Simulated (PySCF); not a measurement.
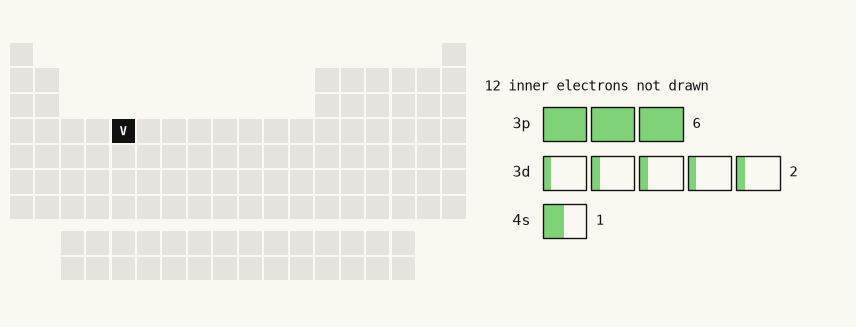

Fig. 1: Left, the place of vanadium in the periodic table; right, the outer shells of the nominal configuration: a box for each of the 2l + 1 orbitals, shaded by the share of the shell that is filled, with the electron count at the right.

## Atomic calculation for V²⁺

System: V²⁺, configuration 1s2 2s2 2p6 3s2 3p6 3d2 4s1, multiplicity 2.
Method: unrestricted LDA, def2-TZVPPD, non-relativistic, point nucleus (PySCF).

### Key numbers

- outcome: converged
- total energy: −940.662294 hartree
- kinetic energy: 940.937733 hartree
- ⟨S²⟩: 1.750
- ⟨L²⟩: 12.00
- SCF iterations: 5
- hardware: 1 CPU thread, shared host

### Remarks

The driver held the occupations shell by shell, and empty d levels lie below the filled 4s. The script shown fixes the counts by irreducible representation only, so by itself it can fall to another configuration. This is not the ground configuration of the species. ⟨S²⟩ is 1.75 where a pure state of this multiplicity has 0.75, so the determinant is spin-contaminated.

### Input
```python
from pyscf import gto, scf, dft, mp, cc
import basis_set_exchange as bse
mol = gto.M(atom="V 0 0 0", charge=2, spin=1, symmetry="D2h",
            basis=gto.basis.parse(bse.get_basis("def2-TZVPPD", elements=["V"], fmt="nwchem")))
mf = dft.UKS(mol, xc="LDA,VWN")
mf.irrep_nelec = {'Ag': (4, 4), 'B1g': (1, 0), 'B1u': (2, 2), 'B2u': (2, 2), 'B3u': (2, 2)}
mf.kernel()
```

The script is an equivalent of what the driver set up; the driver started from orbitals of its own, so the log can be shorter than this script's would be, and it computed the properties (radii, ⟨L²⟩, response) afterwards. It held the occupations shell by shell, which the script's counts by irreducible representation don't always enforce.

### The program's output (extracts)
```
damping factor = 0
level_shift factor = 0
DIIS = <class 'pyscf.scf.diis.CDIIS'>
diis_start_cycle = 1
diis_space = 10
diis_damp = 0
SCF conv_tol = 1e-09
SCF conv_tol_grad = None
number electrons alpha = 11  beta = 10
XC functionals = LDA,VWN
    P. A. M. Dirac.,  Math. Proc. Cambridge Philos. Soc. 26, 376 (1930)
    F. Bloch.,  Z. Phys. 57, 545 (1929)
    S. H. Vosko, L. Wilk, and M. Nusair.,  Can. J. Phys. 58, 1200 (1980)
cycle= 1 E= -940.662240923918  delta_E= -0.00837  |g|= 0.0186  |ddm|= 0.235
cycle= 2 E= -940.662269309937  delta_E= -2.84e-05  |g|= 0.0103  |ddm|= 0.0238
cycle= 3 E= -940.662293948882  delta_E= -2.46e-05  |g|= 0.00129  |ddm|= 0.00883
cycle= 4 E= -940.66229436838  delta_E= -4.19e-07  |g|= 6.83e-06  |ddm|= 0.00106
cycle= 5 E= -940.662294368394  delta_E= -1.44e-11  |g|= 3.73e-07  |ddm|= 1.52e-05
converged SCF energy = -940.662294368394  <S^2> = 1.7503509  2S+1 = 2.8286752
```

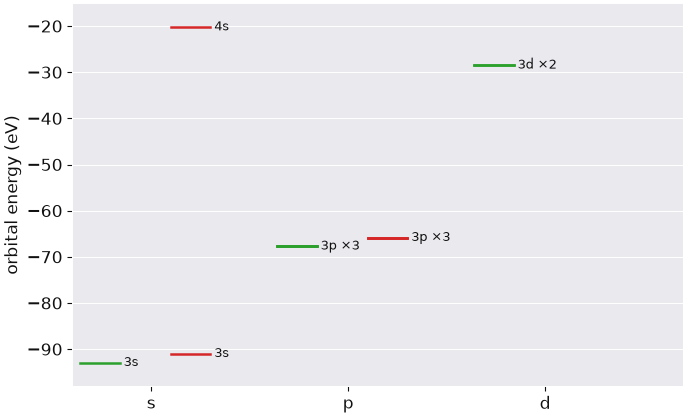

Fig. 2: Orbital energies of the mean field, from the top down to −92.9 eV, by angular momentum, α spin at the left of each column and β at the right; ×n counts the orbitals under one label. Empty levels that the record names by l alone aren't drawn. The highest filled orbital is 4s β at −20.2 eV, the lowest empty one d α at −27.9 eV.
